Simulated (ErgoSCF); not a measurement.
**InClF (SMILES [F][In][Cl]), run twice**

Wanted: a single-point energy of InClF, UCAM-B3LYP/STO-3G.

Program for the calculation: ErgoSCF 3.8.

1 further run of the same task is left out (set aside as unsound or not needed).

**1. Starting point**

InClF has 3 atoms, charge 0, and is taken as a doublet. As SMILES, `[F][In][Cl]`. The shape comes from GFN2-xTB, which is rough for such elements, and wasn't checked as a minimum.

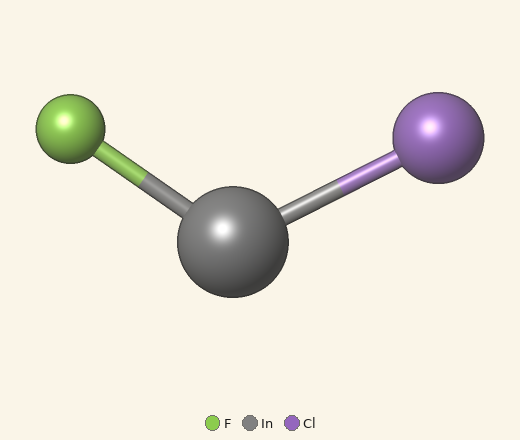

Viewed from a chosen angle; fluorine green, indium grey, chlorine purple.

**2. The input as first written**

job.ego reads:

```
set_nthreads(1)
molecule_inline
F     -0.24757302     3.59282290     0.23808659
In    -1.28456023    -0.08443296    -0.70732449
Cl    -0.24757302     3.59282290     0.33257290
EOF
scf.max_number_of_iterations = 60
scf.use_diagonalization = 1
scf.output_mulliken_pop = 1
spin_polarization = 1
basis = "STO-3G"
tmpdir = "."
XC.type = "LMG"
run "Camb3lyp"
```

The basis set STO-3G is read from a file made from the Basis Set Exchange's data (not shown).

Run with:

```sh
$ ergo job.ego
```

Standard output:

```text
[...]
INSC SCF_general constructor, number of basis functions: 41
[...]
INSC Energy   1 =      -5458.96074423440
[...]
INDE E_LUMO =          0.15526984300
[...]
INSC Energy  12 =      -5044.30029549677  ( diff     -0.000000000006366 )
[...]
RESC CONVERGED after  12 iterations.
RESC FINAL ENERGY:      -5044.30029549677
RESC FINAL <S2> =          0.75091087574
[...]
INSC SCF: dipole_moment_x [atomic units] =       0.50161739
INSC SCF: dipole_moment_y [atomic units] =       1.77879002
INSC SCF: dipole_moment_z [atomic units] =       0.20112558
[...]
```

Wall time 7.2 s (1 thread of AMD EPYC 9R45 (Zen 5), shared host); peak memory 0.27 GiB.

**3. What went wrong**

The program ended normally, but the settings are unsound, so its numbers aren't properties of the molecule.

Cause: two atoms lie on top of or far too near each other. As the program read them, the closest atoms are 0.05 Å apart, against 2.08 Å in the sound input.

**4. Second attempt**

input.ego reads:

```
set_nthreads(1)
molecule_inline
F     -0.24757302     3.59282290     0.23808659
In    -1.28456023    -0.08443296    -0.70732449
Cl     1.53213325    -3.50838993     0.46925679
EOF
basis = "STO-3G"
scf.max_number_of_iterations = 150
scf.output_mulliken_pop = 1
XC.type = "LMG"
spin_polarization = 1
tmpdir = "."
charge = 0
scf.use_diagonalization = 1
run "Camb3lyp"
```

The basis set STO-3G is read from a file made from the Basis Set Exchange's data (not shown).

Run with:

```sh
$ ergo input.ego
```

Standard output:

```text
[...]
INSC SCF_general constructor, number of basis functions: 41
[...]
INSC Energy   1 =      -6476.10994383676
[...]
INDE E_LUMO =          0.02551410167
[...]
INSC Energy  20 =      -6238.58401717378  ( diff     -0.000000000013642 )
[...]
RESC CONVERGED after  20 iterations.
RESC FINAL ENERGY:      -6238.58401717378
RESC FINAL <S2> =          0.75880036969
[...]
INSC SCF: dipole_moment_x [atomic units] =      -1.01168027
INSC SCF: dipole_moment_y [atomic units] =       0.75004213
INSC SCF: dipole_moment_z [atomic units] =      -0.47236446
[...]
```

It took 11 s on 1 thread of AMD EPYC 9R45 (Zen 5), shared host; peak memory 0.27 GiB.

**5. Summary of results**

Level: UCAM-B3LYP/STO-3G.

| quantity | value |
| --- | --- |
| total energy | -6238.58402 Eh |
| dipole moment | 3.42 D |
| ⟨S²⟩ | 0.759 |

**Reading.** The first attempt's energy was +32498.116 eV off this one. Relativity is left out although the molecule holds a heavy atom.
